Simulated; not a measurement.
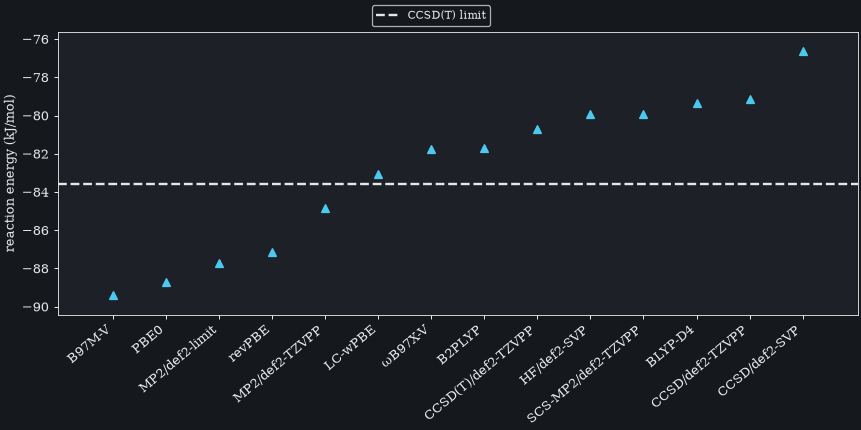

Electronic reaction energy of BSiNH₄S (SB1N[SiH2]1) → BSiNH₄S (NB1[SiH2]S1) (SMILES in brackets) at several levels (functionals in def2-TZVPP unless a basis is named), isolated molecules at PBE0-D4 triple-zeta geometries, minima by their frequencies, no zero-point or thermal terms. The line is frozen-core CCSD(T) at the basis limit (MP2 extrapolated from triple and quadruple zeta, plus CCSD(T) less MP2 in a smaller set). B2PLYP holds a correlation term that converges slowly with the basis, so part of the distance to the limit is basis error. No dispersion term is added to PBE0, revPBE, LC-wPBE and B2PLYP. The distance of MP2/def2-TZVPP, CCSD(T)/def2-TZVPP, HF/def2-SVP, SCS-MP2/def2-TZVPP, CCSD/def2-TZVPP and CCSD/def2-SVP to the limit includes basis error.

> What range do the values span, the line included?

From −89.4 kJ/mol (B97M-V) to −76.6 kJ/mol (CCSD/def2-SVP).

> Which level comes closest to the line (CCSD(T) limit), and which misses most?

Closest LC-wPBE (−83.1 kJ/mol), against −83.6 kJ/mol; farthest CCSD/def2-SVP (−76.6 kJ/mol).
